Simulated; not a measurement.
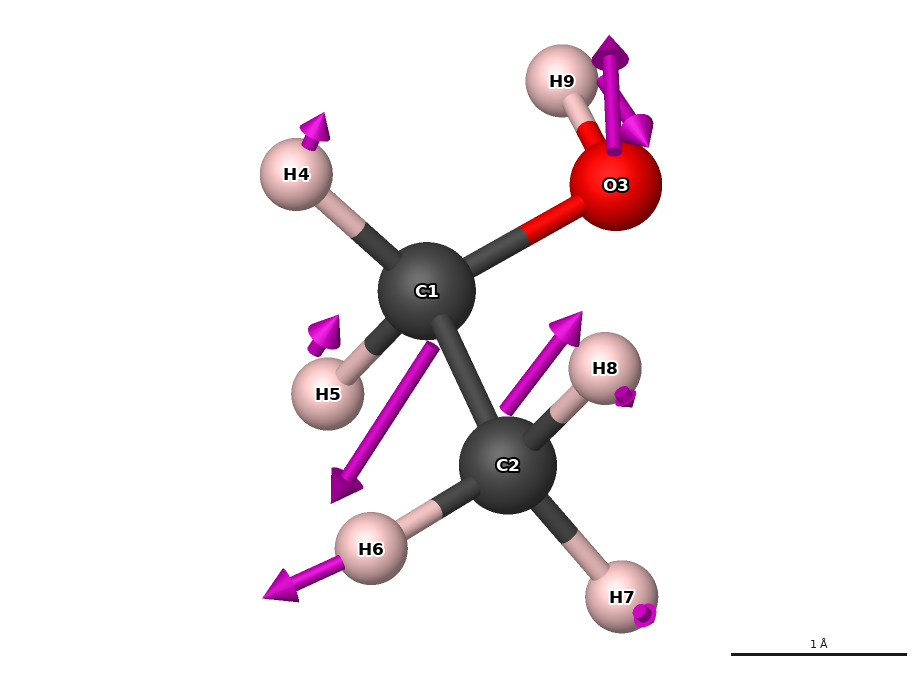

Arrows show the forces on the atoms, 0.4 Å of arrow for 1 eV/Å; forces under a tenth of the largest aren't drawn. Level of theory: RHF/def2-SVP.

> On which atom is the force largest, and how large is it?

On C1: 2.82 eV/Å.

> Along which bond is the force strongest?

O3–H9, now 0.973 Å: the forces pull its atoms together, so a first step downhill shortens it.

List the force components in the frame of the picture (x right, y up, z towards the viewer), in eV/Å.

```tsv
atom	Fx	Fy	Fz
C1	−1.47	−2.27	−0.81
C2	1.10	1.44	0.58
O3	−0.08	1.68	−1.30
H4	0.22	0.50	0.23
H5	0.35	0.53	0.39
H6	−1.14	−0.52	0.20
H7	0.21	−0.17	−0.29
H8	0.16	−0.23	−0.17
H9	0.64	−0.96	1.16
```
